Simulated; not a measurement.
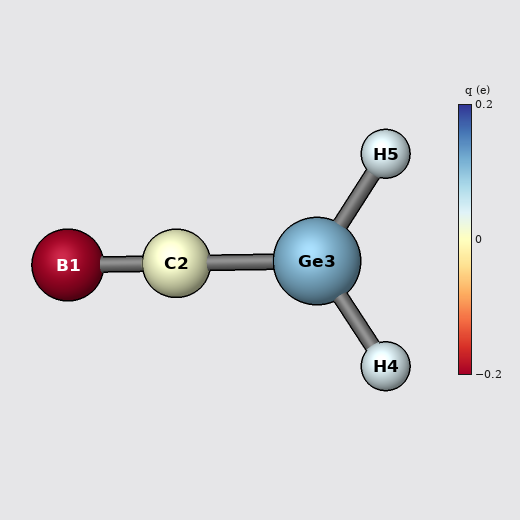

Atoms are coloured by their Mulliken charges. Charge 0, doublet. The computed structure is the end point of a PBE0-D4/def2-TZVP optimisation. No frequency run is at hand to confirm it as a minimum. Properties computed with UKS PBE0-D4/def2-TZVP.

Which atom carries the highest charge (most positive or least negative)?

Ge3 (0.11 e).

And the lowest?

B1 (−0.20 e).

List the Mulliken charges.

```tsv
atom	value (e)
B1	−0.20
C2	0.01
Ge3	0.11
H4	0.04
H5	0.04
```

Mulliken values depend strongly on the basis set and can even reverse the polarity of a bond.

The PBE0-D4/def2-TZVP relaxation behind this (5 atoms in its input) took 20 s on 2 threads of Intel Xeon Platinum 8581C. The host was shared, so the time is rough. The program was a development build.
